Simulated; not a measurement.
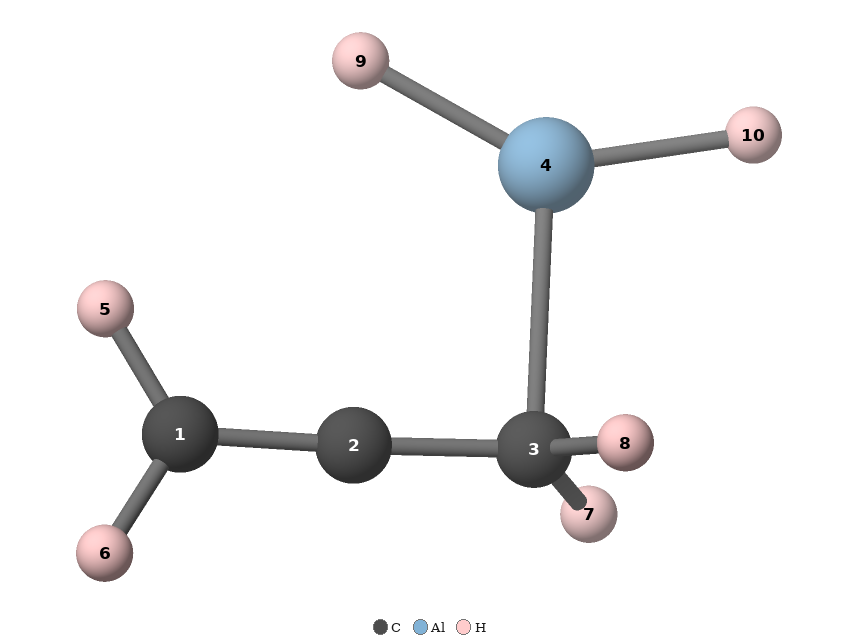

Numbered structure. Charge +1, singlet. The geometry was computed by an optimisation with PBE0-D4/def2-TZVP. No frequency run is at hand to confirm it as a minimum.

Q: What is the geometry at C1?

A: C1 has 3 neighbours (C2 at 1.28, H5 at 1.09, H6 at 1.09 Å); the arrangement is trigonal planar.

Q: How are the neighbours of atom 4 arranged?

A: Al4 has 3 neighbours (C3 at 2.18, H9 at 1.56, H10 at 1.56 Å); the arrangement is trigonal planar.

Q: Describe the coordination of atom 2.

A: C2 has 2 neighbours (C1 at 1.28, C3 at 1.34 Å); the arrangement is linear.

Run time: the PBE0-D4/def2-TZVP run behind this (10 atoms in its input) needed 31 s of wall time on 2 threads of Arm Neoverse V2. The host was shared with other jobs. The program was a development build.
